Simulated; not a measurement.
# Electron bands of LuSb

A single layer of LuSb with a hexagonal cell, flat; a = 4.979 Å in the plane. The bands below were calculated with the PBE functional (a plane-wave cutoff of 420 eV and 6 × 6 × 1 k-points). Dots are the computed points. Zero is the top of the valence band.

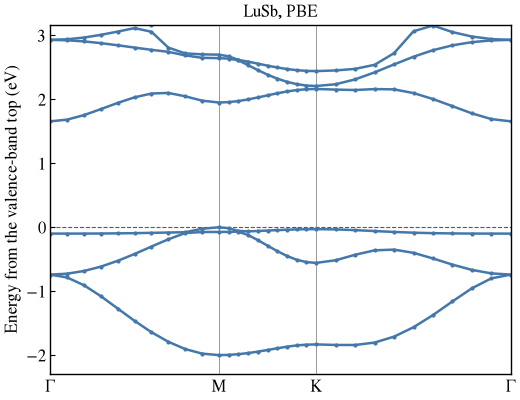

Along this path the valence-band top lies at M and the conduction-band bottom at Γ. The gap between them is 1.66 eV and indirect; the smallest vertical gap is 1.76 eV, at Γ. The uppermost set of filled bands, three in number, spans 2.0 eV on these lines. Gaps from PBE tend to fall short of measured ones, often by a third or more. Spin–orbit coupling is left out.

| point | highest filled (eV) | lowest empty (eV) | difference (eV) |
| --- | --- | --- | --- |
| Γ | −0.10 | 1.66 | 1.76 |
| M | 0.00 | 1.95 | 1.95 |
| K | −0.03 | 2.16 | 2.19 |

Measured cost: 6.3 s on 4 threads of Arm Neoverse V1, shared host (SCF and bands, PBE, LuSb, 2 atoms, k-mesh 6×6×1, cutoff 420 eV).
